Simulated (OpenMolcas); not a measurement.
**ROCCSD/ANO-RCC-VDZ (BSS, electric field 0.005 a.u., field axis z) run of AlHSCl (SMILES [SH][Al][Cl])**

Aim: the energy difference between two shapes of AlHSCl at ROCCSD/ANO-RCC-VDZ (BSS, electric field 0.005 a.u., field axis z), from 2 runs. 

Program for the calculation: OpenMolcas 26.06.

4 further runs of the same task are left out: 4 set aside as unsound or not needed.

## (1) The structure to begin with

The species is AlHSCl (4 atoms), meant as a doublet with charge 0. As SMILES, `[SH][Al][Cl]`. The shape is that of a PBE0-D4/def2-TZVP optimisation.

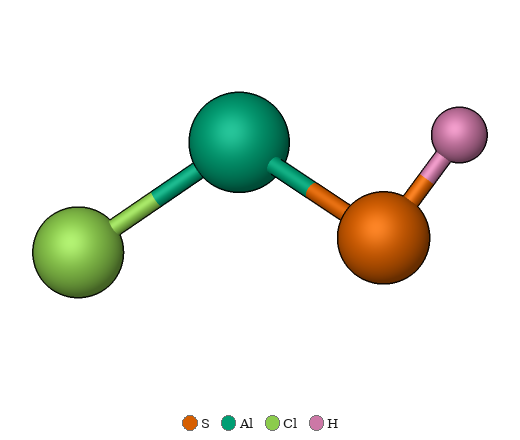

Viewed from a chosen angle; sulfur orange, aluminium teal, chlorine green, hydrogen pink.

## (2) The energy at ROCCSD/ANO-RCC-VDZ (BSS, electric field 0.005 a.u., field axis z)

Input file test.inp:

```
>>> EXPORT MOLCAS_PRINT=2
&GATEWAY
BasisSet
S.ANO-RCC-VDZ....
S1 0.439800 0.984900 -0.744700 angstrom
End of Basis
BasisSet
Al.ANO-RCC-VDZ....
Al2 -0.394100 -0.525900 0.609100 angstrom
End of Basis
BasisSet
Cl.ANO-RCC-VDZ....
Cl3 0.226200 -2.507400 0.251000 angstrom
End of Basis
BasisSet
H.ANO-RCC-VDZ....
H4 -0.216400 1.988100 -0.135600 angstrom
End of Basis
RBSS
&SEWARD
Expert
&FFPT
Dipole
Z -0.005
&SCF
UHF
Spin = 2
PrOrbitals = 1 1
&RASSCF
FileOrb = $Project.UnaOrb
Spin = 2
Nactel = 1 0 0
Inactive = 23
Ras2 = 1
OutOrbitals = Canonical
OrbListing = NoCore
&MOTRA
JobIph
Frozen = 15
&CCSDT
CCSD
Iterations = 50
Extrapolation = 5 4
```

Run with:

```bash
$ export MOLCAS_MEM=1860
$ pymolcas test.inp > test.log
```

The log of the run:

```text
--- Start Module: gateway ---

                                              &GATEWAY

                       available to each process: 1.9 GB of memory, 1 thread

++    Symmetry information:
      ---------------------

                    Character Table for C1

                             E
                    a        1  x, y, xy, Rz, z, xz, Ry, yz, Rx, I
--

++    Basis set information:
      ----------------------

      Basis set label: S.ANO-RCC...4S3P.

      Electronic valence basis set:
      ------------------
      Associated Effective Charge  16.000000 au
      Associated Actual Charge     16.000000 au
      Nuclear Model: Point charge

      Shell  nPrim  nBasis  Cartesian Spherical Contaminant
         s      17       4        X
         p      12       3        X

      Basis set label: AL.ANO-RCC...4S3P.

      Electronic valence basis set:
      ------------------
      Associated Effective Charge  13.000000 au
      Associated Actual Charge     13.000000 au
      Nuclear Model: Point charge

      Shell  nPrim  nBasis  Cartesian Spherical Contaminant
         s      17       4        X
         p      12       3        X

      Basis set label: CL.ANO-RCC...4S3P.

      Electronic valence basis set:
      ------------------
      Associated Effective Charge  17.000000 au
      Associated Actual Charge     17.000000 au
      Nuclear Model: Point charge

      Shell  nPrim  nBasis  Cartesian Spherical Contaminant
         s      17       4        X
         p      12       3        X

      Basis set label: H.ANO-RCC...2S.

      Electronic valence basis set:
      ------------------
      Associated Effective Charge   1.000000 au
      Associated Actual Charge      1.000000 au
      Nuclear Model: Point charge

      Shell  nPrim  nBasis  Cartesian Spherical Contaminant
         s       8       2        X
--

++    Molecular structure info:
      -------------------------

                    ************************************************
                    **** Cartesian Coordinates / bohr, angstrom ****
                    ************************************************

     Center  Label                x              y              z                     x              y              z
        1      S1               0.831102       1.861191      -1.407279              0.439800       0.984900      -0.744700
        2      AL2             -0.744741      -0.993807       1.151032             -0.394100      -0.525900       0.609100
        3      CL3              0.427456      -4.738299       0.474321              0.226200      -2.507400       0.251000
        4      H4              -0.408937       3.756965      -0.256247             -0.216400       1.988100      -0.135600

                    ***************************************
                    *    InterNuclear Distances / bohr    *
                    ***************************************

               1 S1            2 AL2           3 CL3           4 H4
    1 S1       0.000000
    2 AL2      4.144786        0.000000
    3 CL3      6.874345        3.981609        0.000000
    4 H4       2.540970        4.966189        8.567543        0.000000

                    *******************************************
                    *    InterNuclear Distances / angstrom    *
                    *******************************************

               1 S1            2 AL2           3 CL3           4 H4
    1 S1       0.000000
    2 AL2      2.193326        0.000000
    3 CL3      3.637747        2.106976        0.000000
    4 H4       1.344623        2.627994        4.533748        0.000000
--

            Nuclear Potential Energy            156.15488430 au

--- Stop Module: gateway /rc=_RC_ALL_IS_WELL_ ---

--- Start Module: seward ---

                                              &SEWARD

                       available to each process: 1.9 GB of memory, 1 thread

 ###############################################################################
 ###    WARNING:  EXPERT option is ON!                                       ###
 ###############################################################################
               SEWARD will generate:
                  Multipole Moment integrals up to order  2
                  Kinetic Energy integrals
                  Nuclear Attraction integrals (point charge)
                  One-Electron Hamiltonian integrals
                  Velocity integrals
                  Relativistic BSS integrals
                  Orbital angular momentum around (  0.2214  -1.3612   0.0252 )
                  Velocity quadrupole around (  0.2214  -1.3612   0.0252 )
                  Atomic mean-field integrals
                  Two-Electron Repulsion integrals

                   Integrals are discarded if absolute value <: 1.00E-14
                   Integral cutoff threshold is set to       <: 1.00E-16

            Nuclear Potential Energy            156.15488430 au

      Basis set specifications :
      Symmetry species         a
      Basis functions           41

--- Stop Module: seward /rc=_RC_ALL_IS_WELL_ ---
--- Module seward spent 1 second ---

--- Start Module: ffpt ---

                                               &FFPT

                       available to each process: 1.9 GB of memory, 1 thread

      Header of the ONEINT file:
      --------------------------

[... 9 lines left out ...]
      Nuclear repulsion energy =  156.15488430
[... 28 lines left out ...]
      Nuclear repulsion energy =  156.15953291
[... 42 lines left out ...]
++ Convergence information
                               UHF SCF        iterations: Energy and convergence statistics
[... 19 lines left out ...]
       Convergence after  12 Iterations
[... 3 lines left out ...]
 *                                             SCF/KS-DFT Program, Final results                                             *
 *                                                       Final Results                                                       *
[... 139 lines left out ...]
      Title: Natural orbitals
[... 30 lines left out ...]
      Dipole Moment (debye):
[... 34 lines left out ...]
      Nuclear repulsion energy =  156.15953291
[... 59 lines left out ...]
      Title:UHF natural orbitals
[... 7 lines left out ...]
                                         RASSCF iterations: Energy and convergence statistics
[... 10 lines left out ...]
      Convergence after  8 iterations
[... 7 lines left out ...]
      Note: transformation to natural orbitals
[... 2 lines left out ...]
      printout of CI-coefficients larger than  0.05 for root  1
      energy=   -1102.501878
      conf/sym  1     Coeff  Weight
[... 2 lines left out ...]
      Natural orbitals and occupation numbers for root  1
[... 3 lines left out ...]
      *                                                    Final results                                                     *
[... 2 lines left out ...]
++    Final optimization conditions:
[... 3 lines left out ...]
      RASSCF energy for state  1                  -1102.50187835
[... 9 lines left out ...]
      Final state energy(ies):
[... 2 lines left out ...]
::    RASSCF root number  1 Total energy:  -1102.50187835
[... 30 lines left out ...]
      Von Neumann Entropy (Root   1) =  0.50000
[... 30 lines left out ...]
      Dipole Moment (debye):
[... 79 lines left out ...]
      Natural orbitals for root   1 are written to the RASORB.1 file
      Spin density orbitals for root   1 are written to the SPDORB.1 file
[... 9 lines left out ...]
      *** WARNING: Default frozen orbitals is overwritten by user input.
[... 16 lines left out ...]
      Nuclear repulsion energy =  156.15953291
[... 1 line left out ...]
      Orbital specifications:
      -----------------------

      Symmetry species:              1
      Number of basis functions:    41
      Frozen orbitals:              15
      Deleted orbitals:              0
      Number of orbitals used:      26

       SYMMETRY  BASIS FUNCTIONS       ORBITALS      INTEGRALS   CPU(SEC)  I/O(SEC)
        1 1 1 1   41  41  41  41    26  26  26  26       61776       0.00      0.00

       TOTAL CPU TIME(SEC)    0.02TOTAL I/O TIME(SEC)    0.02

--- Stop Module: motra /rc=_RC_ALL_IS_WELL_ ---

--- Start Module: ccsdt ---

                                               &CCSDT

                       available to each process: 1.9 GB of memory, 1 thread

      Standard Fortran IO handling used
      Integrals for CCSD will be produced
      ROHF open shell reference function

      Actual numbers of frozen and deleted orbitals :
      -----------------------------------------------

      Symmetry species                           1
      Frozen orbitals                           15
      Deleted orbitals                           0

      Wave function specifications from previous RASSCF:
      --------------------------------------------------

      Number of closed shell electrons          46
      Number of electrons in active shells       1
      Max number of holes in RAS1 space          0
      Max number of electrons in RAS3 space      0
      Number of inactive orbitals               23
      Number of active orbitals                  1
      Number of secondary orbitals              17
      Spin quantum number                      0.5
      State symmetry                             1
      Number of configuration state fnc.         1
      Number of root(s) available                1
      CI root used                               1
      This is a high spin open shell RHF reference function

      Orbital specifications from previous RASSCF:
      --------------------------------------------

      Symmetry species                           1
      Frozen orbitals                            0
      Inactive orbitals                         23
      Active orbitals                            1
      Secondary orbitals                        17
      Deleted orbitals                           0
      Number of basis functions                 41

      SCF energy:  -1102.50187835
      -----------

      Required WRK size-sum :               133172

      Wave function specifications:
      -----------------------------

      Spin mutiplicity                           2
      State symmetry                             1

      Orbital specifications:
      -----------------------

      Symmetry species                           1
      Total no. of orbitals                     26
      No. of occupied orbitals with alpha spin   9
      No. of occupied orbitals with beta spin    8
      No. of virtual orbitals with alpha spin   17
      No. of virtual orbitals with beta spin    18

      Methods and options:
      --------------------

      Max no. of iterations                  50
      Type of denominators                  diagonal Fock matrix elements
      energy convergence criterium                0.00000010000000

 DIIS EXTRAPOLATION USED     : YES
 FIRST ITERATION OF EXT.     :  5
 EXTRAPOLATION CYCLE         :  4

 SPIN ADAPTATION             : NONE
 RST. INF. WILL BE SAVED IN  : RSTART
 PREFERENCE MATRIX MULT.     : NORMAL
 DENOMINATOR SHIFT FOR OCC.  :      0.00000
 DENOMINATOR SHIFT FOR VIRT. :      0.00000
 LEVEL OF OUTPUT PRINTING    : MINIMAL
 INPUT/OUTPUT HANDLING       : Standard SQ
 MATRIX OPERATIONS           : ESSL

  nProcs, myRank                    1                    0
  Basic Work space requirements    :               196052
  Max Size            232498275
  Final Work space requirements    :               221740
  Allocation of work space   : Done

      Iteration       Total enegy      Corr. energy      Difference
          1        -1102.61220687      -0.11032852      -0.11032852
          2        -1102.62341626      -0.12153791      -0.01120939
          3        -1102.62843825      -0.12655990      -0.00502199
[... 10 lines of this table left out ...]
         14        -1102.63128850      -0.12941015      -0.00000006
      Convergence after                    15  Iterations

      Total energy (diff) :   -1102.63128850      -0.00000006
      Correlation energy  :        -0.1294101529999
      Reference energy    :     -1102.5018783500227
      E1aa   contribution :      -0.00054492
      E1bb   contribution :      -0.00026460
      E2aaaa contribution :      -0.01240280
      E2bbbb contribution :      -0.01206905
      E2abab contribution :      -0.10412878

 Five largest amplitudes of :T1aa
  SYMA   SYMB   SYMI   SYMJ     A      B      I      J     VALUE
    1      0      1      0      1      0      8      0     0.0503558177
    1      0      1      0      1      0      6      0    -0.0494970257
    1      0      1      0      2      0      9      0     0.0178717493
    1      0      1      0      3      0      9      0    -0.0138721453
    1      0      1      0      3      0      7      0     0.0137814012
 Euclidian norm is :     0.0826012805

 Five largest amplitudes of :T1bb
  SYMA   SYMB   SYMI   SYMJ     A      B      I      J     VALUE
    1      0      1      0      1      0      7      0     0.0424559649
    1      0      1      0      1      0      4      0     0.0362464526
    1      0      1      0      1      0      3      0     0.0225985401
    1      0      1      0      2      0      6      0    -0.0224215541
    1      0      1      0      2      0      8      0     0.0210273073
 Euclidian norm is :     0.0787064560

 Five largest amplitudes of :T2aaaa
  SYMA   SYMB   SYMI   SYMJ     A      B      I      J     VALUE
    1      1      1      1      4      1      9      8    -0.0199084521
    1      1      1      1      3      1      9      6     0.0162971297
    1      1      1      1      4      1      8      7    -0.0128058974
    1      1      1      1      8      7      8      7     0.0114321443
    1      1      1      1      6      1      9      8     0.0112906980
 Euclidian norm is :     0.0857807110

 Five largest amplitudes of :T2bbbb
  SYMA   SYMB   SYMI   SYMJ     A      B      I      J     VALUE
    1      1      1      1      2      1      8      7    -0.0154744857
    1      1      1      1      5      2      8      7    -0.0133878827
    1      1      1      1      2      1      8      5     0.0118532118
    1      1      1      1      9      8      8      7     0.0113276520
    1      1      1      1     11     10      6      4    -0.0109723893
 Euclidian norm is :     0.0827317067

 Five largest amplitudes of :T2abab
  SYMA   SYMB   SYMI   SYMJ     A      B      I      J     VALUE
    1      1      1      1      7      8      8      8    -0.0370230779
    1      1      1      1      1      2      9      3    -0.0322045603
    1      1      1      1      1      2      8      8    -0.0287541315
    1      1      1      1      1      2      9      4    -0.0273704469
    1      1      1      1      9     10      6      6    -0.0249499585
 Euclidian norm is :     0.2736774809

      Happy Landing!

--- Stop Module: ccsdt /rc=_RC_ALL_IS_WELL_ ---

.##################.
.# Happy landing! #.
.##################.

    Timing: Wall=4.17 User=3.24 System=0.91
```

Wall time 4.5 s (1 thread of Arm Neoverse V1, shared host); peak memory 0.41 GiB.

(Continued in part 2 of 2.)
